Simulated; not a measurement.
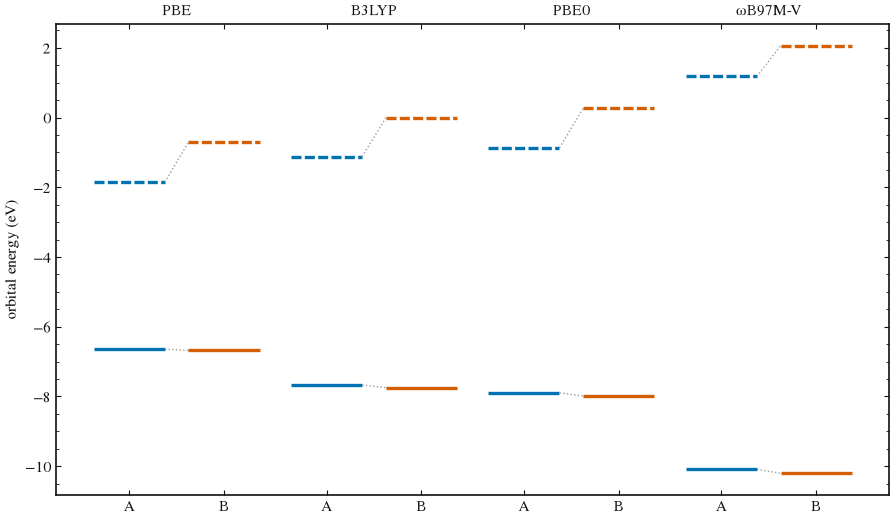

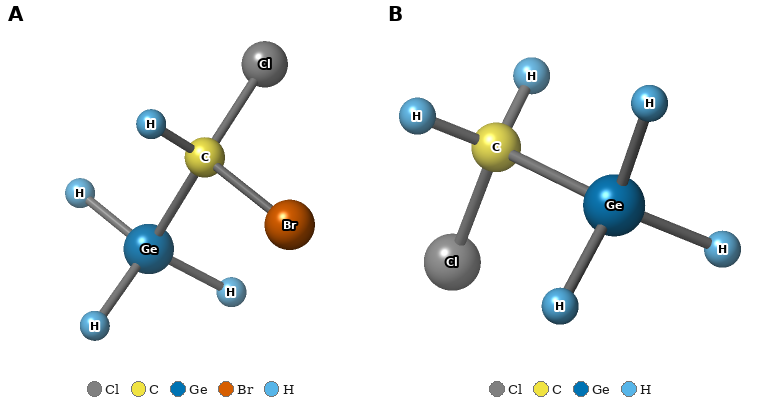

One change: A, CH₄BrClGe (SMILES Cl[C@@H]([GeH3])Br), becomes B, CH₅ClGe (SMILES Cl[CH2][GeH3]). Br on C is replaced by H. HOMO (solid) and LUMO (dashed) computed in def2-TZVPP at PBE0-D4/def2-TZVP geometries, both minima by their frequencies, gas phase. Empty levels above zero depend strongly on the basis.

What does the change do to HOMO and LUMO?

PBE: the HOMO falls by 0.04 eV, the LUMO rises by 1.14 eV, and the separation goes from 4.79 to 5.97 eV. B3LYP: the HOMO falls by 0.08 eV, the LUMO rises by 1.11 eV, and the separation goes from 6.55 to 7.74 eV. PBE0: the HOMO falls by 0.09 eV, the LUMO rises by 1.13 eV, and the separation goes from 7.03 to 8.25 eV. ωB97M-V: the HOMO falls by 0.12 eV, the LUMO rises by 0.88 eV, and the separation goes from 11.26 to 12.26 eV.

Do the functionals agree on the effect?

They agree on the direction for both levels; the HOMO shift lies between −0.12 and −0.04 eV and the LUMO shift between 0.88 and 1.14 eV, while the separations themselves differ by up to 6.5 eV between functionals.
